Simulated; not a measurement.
# Transmission past a defect: (2,2) C nanotube, N in place of one C, part 4 of 5

Wanted: the relaxed defect and the transmission past it, beside the channels of the perfect wire.

DFT PBE, plane waves, PAW; relaxation of a wire's period (the session's first sound run).

So far. Step 2 (The relaxed wire): The cell's length comes to 2.582 Å with spin left out. Step 3 (Bands of the perfect wire): At the computed energy nearest the Fermi level there are 2 channels a spin.

**4. Relaxing the junction (continued)**

Level of this step: DFT PBE, plane waves, PAW; relaxation of a junction in a wire, ends held.

The steps of the relaxation:

| step | energy less that of the first step (eV) | largest force component (eV/Å) |
| --- | --- | --- |
| 1 | 0.0000 | 1.0625 |
| 2 | -0.1065 | 0.7734 |
| 3 | -0.1757 | 0.3204 |
| 4 | -0.1639 | 0.4991 |
| 5 | -0.1879 | 0.1278 |
| 6 | -0.1944 | 0.2576 |
| 7 | -0.1982 | 0.0834 |
| 8 | -0.1993 | 0.0333 |

Relaxation step 4 was tried and not accepted.

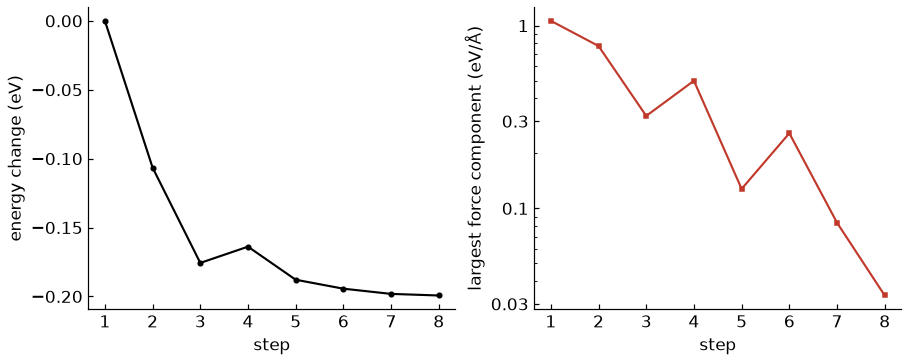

Energy and largest force along the relaxation.

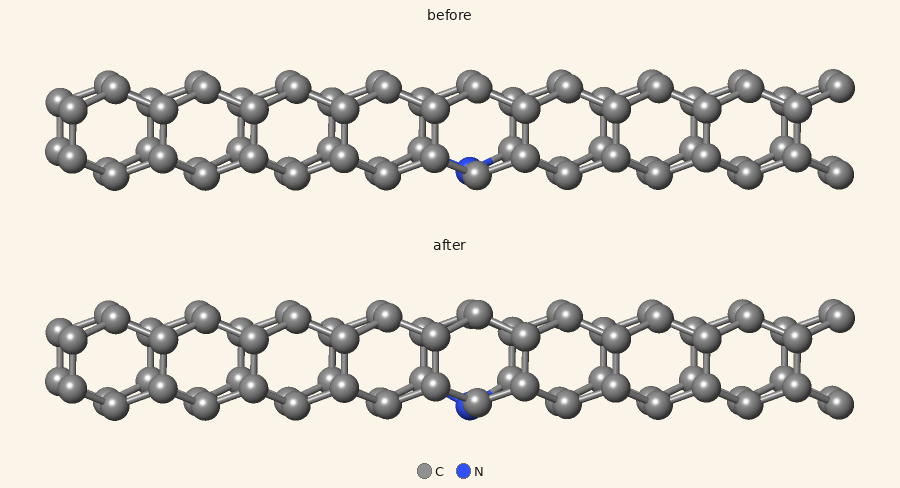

Before and after, at one scale.

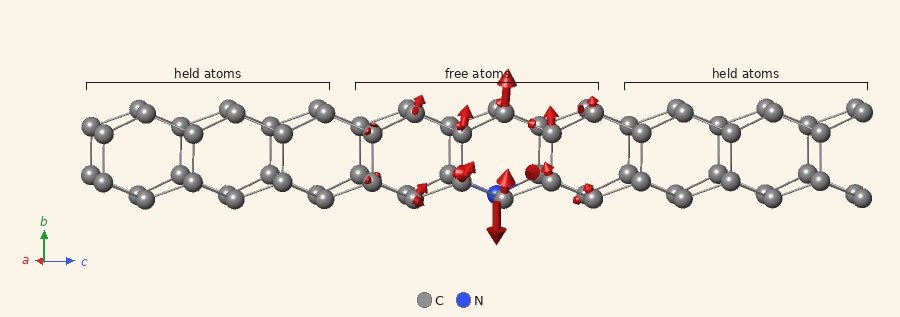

Displacements in the relaxation, exaggerated; the longest in the cell stands for 0.14 Å.

The atoms that moved most (Å):

| atom | dx | dy | dz | length |
| --- | --- | --- | --- | --- |
| N38 | 0.041 | -0.137 | 0.005 | 0.143 |
| C35 | -0.038 | 0.117 | 0.004 | 0.123 |
| C37 | -0.040 | 0.075 | 0.004 | 0.085 |
| C34 | -0.054 | 0.004 | 0.042 | 0.069 |
| C39 | -0.002 | 0.067 | 0.011 | 0.068 |
| C47 | -0.001 | 0.063 | -0.004 | 0.063 |
| C42 | -0.050 | 0.008 | -0.032 | 0.060 |
| C40 | -0.014 | 0.044 | 0.024 | 0.052 |

Numbers from this step:

```yaml
energy_at_zero_smearing: -18120.7613 eV
absolute_moment: 0 μB
```

The largest force component on a free atom ends at 0.033 eV/Å, under the limit of 0.07. N ends nearest to C at 1.47 Å, C at 1.50 Å and C at 1.50 Å.

**5. Transmission between the leads**

This step: DFT PBE, plane waves, PAW; transmission of a junction in a wire.

The cell is now read as a scatterer between two semi-infinite leads, named by two sites one period apart. The scattering states in its self-consistent potential are matched to the leads' states at each energy. One point across is taken, as for a wire in vacuum.

Input file input.yaml:

```yaml
crystal:
  lattice:
    - [9.512, 0.0, 0.0]
    - [0.0, 9.512, 0.0]
    - [0.0, 0.0, 23.241208054]
  atoms:
    - { symbol: C, position: [0.623207161, 0.582076958, 0.0] }
    - { symbol: C, position: [0.634051142, 0.436873265, 0.0] }
    - { symbol: C, position: [0.417923042, 0.623207161, 0.055555556] }
    - { symbol: C, position: [0.563126735, 0.634051142, 0.055555556] }
    - { symbol: C, position: [0.436873265, 0.365948858, 0.055555556] }
    - { symbol: C, position: [0.582076958, 0.376792839, 0.055555556] }
    - { symbol: C, position: [0.365948858, 0.563126735, 0.0] }
    - { symbol: C, position: [0.376792839, 0.417923042, 0.0] }
    - { symbol: C, position: [0.623207161, 0.582076958, 0.111111111] }
    - { symbol: C, position: [0.634051142, 0.436873265, 0.111111111] }
    - { symbol: C, position: [0.417923042, 0.623207161, 0.166666667] }
    - { symbol: C, position: [0.563126735, 0.634051142, 0.166666667] }
    - { symbol: C, position: [0.436873265, 0.365948858, 0.166666667] }
    - { symbol: C, position: [0.582076958, 0.376792839, 0.166666667] }
    - { symbol: C, position: [0.365948858, 0.563126735, 0.111111111] }
    - { symbol: C, position: [0.376792839, 0.417923042, 0.111111111] }
    - { symbol: C, position: [0.623207161, 0.582076958, 0.222222222] }
    - { symbol: C, position: [0.634051142, 0.436873265, 0.222222222] }
    - { symbol: C, position: [0.417923042, 0.623207161, 0.277777778] }
    - { symbol: C, position: [0.563126735, 0.634051142, 0.277777778] }
    - { symbol: C, position: [0.436873265, 0.365948858, 0.277777778] }
    - { symbol: C, position: [0.582076958, 0.376792839, 0.277777778] }
    - { symbol: C, position: [0.365948858, 0.563126735, 0.222222222] }
    - { symbol: C, position: [0.376792839, 0.417923042, 0.222222222] }
    - { symbol: C, position: [0.6227148111, 0.5811464132, 0.333869227] }
    - { symbol: C, position: [0.633689136, 0.4356911671, 0.3340098455] }
    - { symbol: C, position: [0.4169079774, 0.6270161285, 0.3894107541] }
    - { symbol: C, position: [0.5639126297, 0.6336996876, 0.3895167972] }
    - { symbol: C, position: [0.4354656614, 0.3692215071, 0.3898697226] }
    - { symbol: C, position: [0.5815437356, 0.3746882872, 0.390275025] }
    - { symbol: C, position: [0.3662151641, 0.5641874386, 0.3334324086] }
    - { symbol: C, position: [0.3767630967, 0.4189761601, 0.3336643647] }
    - { symbol: C, position: [0.6218632932, 0.5821859076, 0.4456510506] }
    - { symbol: C, position: [0.6283808974, 0.4373326823, 0.4462559567] }
    - { symbol: C, position: [0.4139704964, 0.6355460965, 0.500160629] }
    - { symbol: C, position: [0.5615696492, 0.6354058989, 0.5001812729] }
    - { symbol: C, position: [0.4326808701, 0.3738083003, 0.5001928443] }
    - { symbol: "N", position: [0.5864285748, 0.362433398, 0.5002357514] }
    - { symbol: C, position: [0.3657737296, 0.5701432293, 0.4449367924] }
    - { symbol: C, position: [0.37527863, 0.4225708089, 0.4454729345] }
    - { symbol: C, position: [0.6219909903, 0.5826372971, 0.5547209004] }
    - { symbol: C, position: [0.6287727516, 0.4377581551, 0.5541720091] }
    - { symbol: C, position: [0.4167947699, 0.6264514476, 0.6108662095] }
    - { symbol: C, position: [0.5638536374, 0.6339973991, 0.6108855165] }
    - { symbol: C, position: [0.4362985761, 0.3688016226, 0.6104944844] }
    - { symbol: C, position: [0.5823527862, 0.3754128987, 0.6102105049] }
    - { symbol: C, position: [0.3658743568, 0.5697230978, 0.5553902103] }
    - { symbol: C, position: [0.3756012424, 0.4221068398, 0.5549197202] }
    - { symbol: C, position: [0.623207161, 0.582076958, 0.666666667] }
    - { symbol: C, position: [0.634051142, 0.436873265, 0.666666667] }
    - { symbol: C, position: [0.417923042, 0.623207161, 0.722222222] }
    - { symbol: C, position: [0.563126735, 0.634051142, 0.722222222] }
    - { symbol: C, position: [0.436873265, 0.365948858, 0.722222222] }
    - { symbol: C, position: [0.582076958, 0.376792839, 0.722222222] }
    - { symbol: C, position: [0.365948858, 0.563126735, 0.666666667] }
    - { symbol: C, position: [0.376792839, 0.417923042, 0.666666667] }
    - { symbol: C, position: [0.623207161, 0.582076958, 0.777777778] }
    - { symbol: C, position: [0.634051142, 0.436873265, 0.777777778] }
    - { symbol: C, position: [0.417923042, 0.623207161, 0.833333333] }
    - { symbol: C, position: [0.563126735, 0.634051142, 0.833333333] }
    - { symbol: C, position: [0.436873265, 0.365948858, 0.833333333] }
    - { symbol: C, position: [0.582076958, 0.376792839, 0.833333333] }
    - { symbol: C, position: [0.365948858, 0.563126735, 0.777777778] }
    - { symbol: C, position: [0.376792839, 0.417923042, 0.777777778] }
    - { symbol: C, position: [0.623207161, 0.582076958, 0.888888889] }
    - { symbol: C, position: [0.634051142, 0.436873265, 0.888888889] }
    - { symbol: C, position: [0.417923042, 0.623207161, 0.944444444] }
    - { symbol: C, position: [0.563126735, 0.634051142, 0.944444444] }
    - { symbol: C, position: [0.436873265, 0.365948858, 0.944444444] }
    - { symbol: C, position: [0.582076958, 0.376792839, 0.944444444] }
    - { symbol: C, position: [0.365948858, 0.563126735, 0.888888889] }
    - { symbol: C, position: [0.376792839, 0.417923042, 0.888888889] }
kpoints:
  mp_grid: { grid: [1, 1, 4] }
scf:
  occupations: { method: fermi_dirac, width: 0.05 }
hamiltonian:
  xc: pbe
output:
  transmission:
    e_range: [-1.5, 1.5]
    de: 0.05
    kmesh: [1, 1]
    reduced_basis: true
    leads: [[64, 0]]
  dos: { projected: true, e_range: [-4, 3] }
  write_potential: true
  write_density: true
  volumetric_format: npy
  elf: true
basis:
  ecutwfc: "340 eV"
```

On the command line:

```
dft run input.yaml --threads 8 --pin off --max-ram 16384MiB --backend cpu --events-out ev --progress --plain --runs-dir out
```

Numbers of over 12 decimals in the logs are rounded to 6 here.

The log of the run:

```text
[...]
Crystal: 72 atoms, lattice volume = 2102.821 Å³
Basis set: ecut = 340 eV, 29909 PW (Γ)
Bands: 217, of which v1, the nominal top of the filled ones, is band 145 counted from 1 (144 counted from 0)
Symmetry: 1 space group operations
[...]
k-points: 3 of 4 (time reversal used)
[...]
SCF iter   1: F=—  HF=-18121.050570 eV  |F-HF|=—  |Δ(HF+E_count)|=         —  Δρ=9.03e-3  dr2=1.32e0  ethr=1.77e-3  ⟨swp⟩=7.0  Hψ=3315  notcnv=0  defer=135
[...]
SCF iter  11: F=-18120.945858 eV  HF=-18120.945858 eV  |F-HF|=3.44e-8  |Δ(HF+E_count)|=   6.76e-8  Δρ=1.18e-6  dr2=6.03e-8  ethr=3.46e-11  ⟨swp⟩=30.0  Hψ=5556  notcnv=0
SCF 1 converged in 11 iterations: F = -18120.945858 eV  dr2 = 6.03e-8
[...]
transmission: 4 of 39 steps passed
transmission: 13 of 39 steps passed
[...]
transmission: 39 of 39 steps passed
WARN: The output density's exchange-correlation potential varies sharply where the density is thin. Do not read a vacuum level from v_tot or v_xc, or from such a field of the output density. On a cell that repeats whose density bears no net charge and no dipole along the vacuum's axis use v_es (v_loc + v_h of the components); under efield.dipole_correction with no amplitude use v_es + v_field, which holds any externa [...]
SCF converged after 11 iterations
Free energy (F): -18120.945858 eV
[...]
Internal energy: -18120.731791 eV  (E = F + TS)
E sigma→0 (E₀):  -18120.838825 eV
Entropy (-TS):   -0.214066 eV (-2.973 meV/atom)
Fermi energy:    -0.975837 eV
[...]
--- Band table (eV) ---
  k-point 0: bands = [... 141 lower, -1.2508, -1.1182, -1.0107, -0.9760, -0.8092, -0.7803, -0.7652, -0.4630, ... 68 higher]
  k-point 1: bands = [... 141 lower, -1.1957, -1.0859, -1.0472, -0.9863, -0.9273, -0.6947, -0.5829, -0.4511, ... 68 higher]
  k-point 2: bands = [... 141 lower, -1.1639, -1.1253, -1.0131, -1.0087, -0.9775, -0.6107, -0.3927, -0.3678, ... 68 higher]
--- Transmission ---
  basis      : 641 plane waves across, 39 finite elements along
  points     : 1, standing for a mesh of 1 x 1
[...]
crystal 0  : C8, at the sites [64, 0], period 2.5824 Å, over 15.49 Å; its Hamiltonian steps by up to 17.3 meV
[...]
channels       : 2.000000e0 a spin
[...]
junction   : crystal 0 to crystal 0, 0.12 to 20.77 Å
    transmission   : 1.134588e0 a spin
[...]
```

Run time: 3.3 min. Hardware: 8 threads of Arm Neoverse V2, shared host; peak memory 5.7 GiB; 21 min of CPU time.

Numbers from this step:

| Property | Result |
| --- | --- |
| energy at zero smearing | -18120.8388 eV |
| transmission at the energy nearest the Fermi level, one spin | 1.135 |
| step of the lead's Hamiltonian | 17.3 meV |

The transmission, one spin by energy, zero at the Fermi level:

| energy (eV) | transmission, one spin |
| --- | --- |
| -1.400 | 0.985 |
| -1.200 | 0.965 |
| -1.000 | 0.911 |
| -0.800 | 0.713 |
| -0.600 | 0.0212 |
| -0.400 | 0.657 |
| -0.200 | 1.13 |
| -0.050 | 1.83 |
| 0.000 | 1.13 |
| 0.200 | 1.37 |
| 0.400 | 1.26 |
| 0.600 | 1.86 |
| 0.800 | 1.78 |
| 1.000 | 1.97 |
| 1.200 | 2.07 |
| 1.400 | 1.97 |

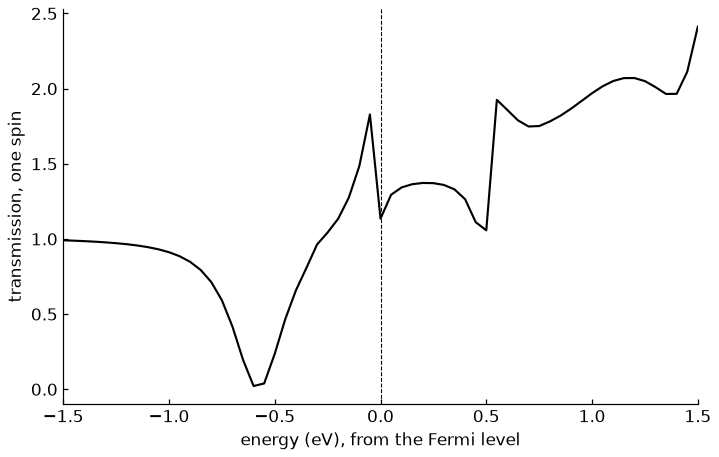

Transmission, one spin, plotted against energy.

The open channels of the lead, one spin by energy, zero at the Fermi level:

| energy (eV) | open channels of the lead, one spin |
| --- | --- |
| -1.400 | 1 |
| -1.200 | 1 |
| -1.000 | 1 |
| -0.800 | 1 |
| -0.600 | 1 |
| -0.400 | 1 |
| -0.200 | 2 |
| 0.000 | 2 |
| 0.200 | 2 |
| 0.400 | 2 |
| 0.600 | 2 |
| 0.800 | 3 |
| 1.000 | 3 |
| 1.200 | 3 |
| 1.400 | 3 |

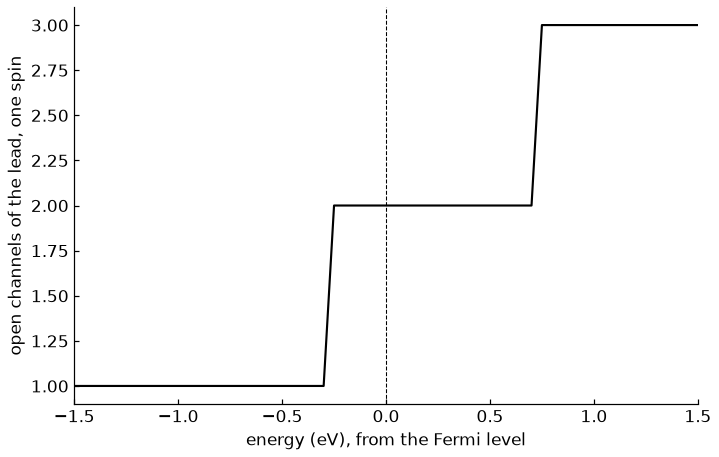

Open channels of the lead, one spin against energy.

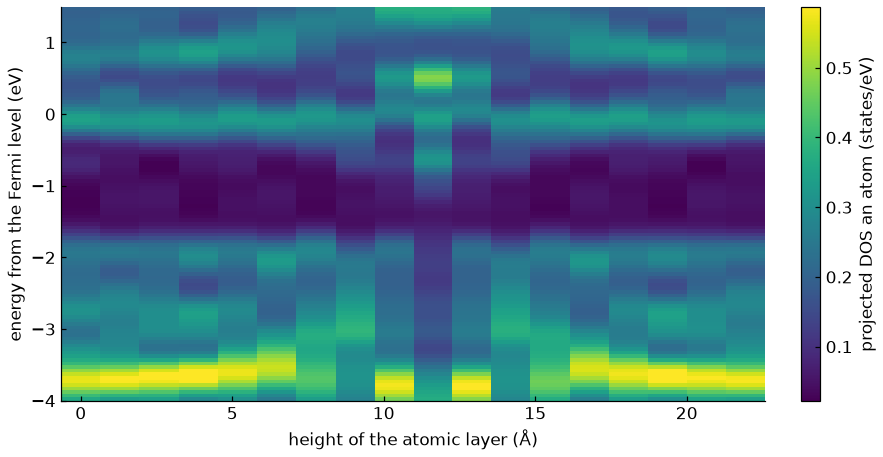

Projected DOS an atom over height of the atomic layer and energy from the Fermi level.  broadened by a Gaussian of 0.15 eV, since few k-points sample the long cell.

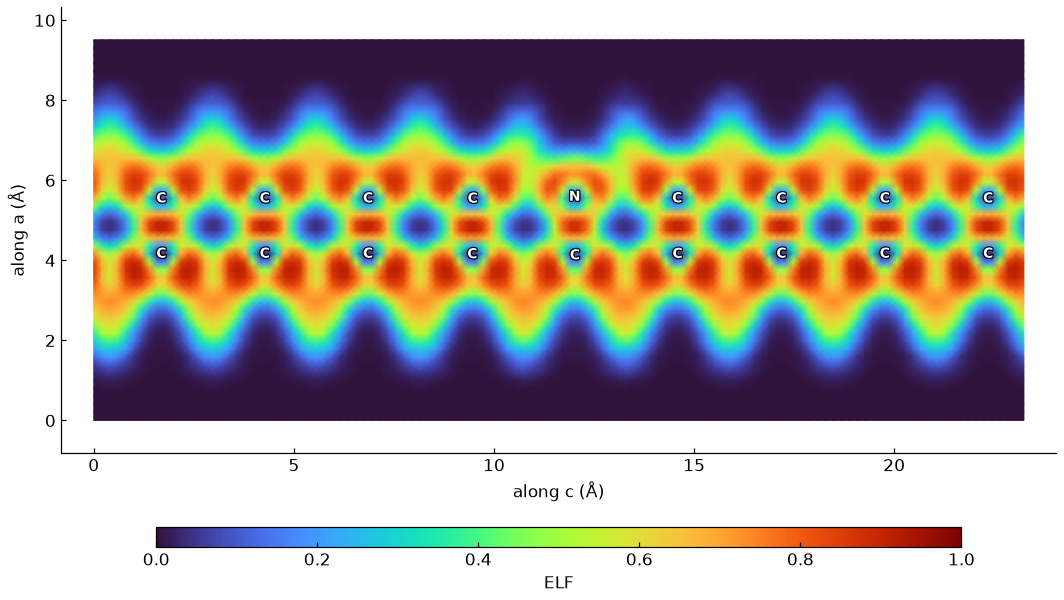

ELF in the ca plane at fractional y = 0.362, with atoms of C and N within 0.2 Å of it. It is the smooth field of the valence electrons, not physical close to the nuclei.

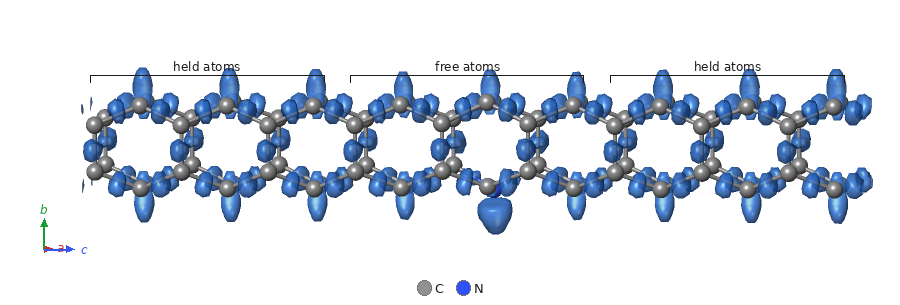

Surface of ELF = 0.85.

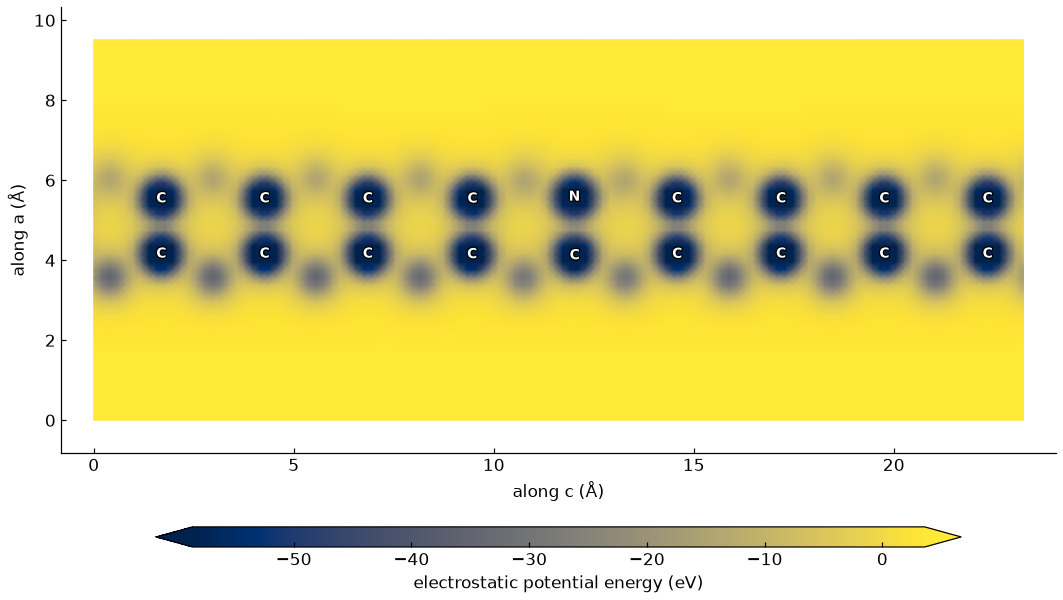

Electrostatic potential energy in the ca plane at fractional y = 0.362, with atoms of C and N within 0.2 Å of it. With pseudopotentials it is smooth inside the atoms' cores, unlike the true potential.

(Continued in part 5 of 5.)

[Logs are printed without paths, hosts, clocks, repeated set-up lines and the standing remarks that a program may print on its own settings, such as how far it seeks lower states.]

[Hosts, paths, dates, database ids (printed as entryN), source tags and the programs' standing remarks are cut or masked in the printed files.]
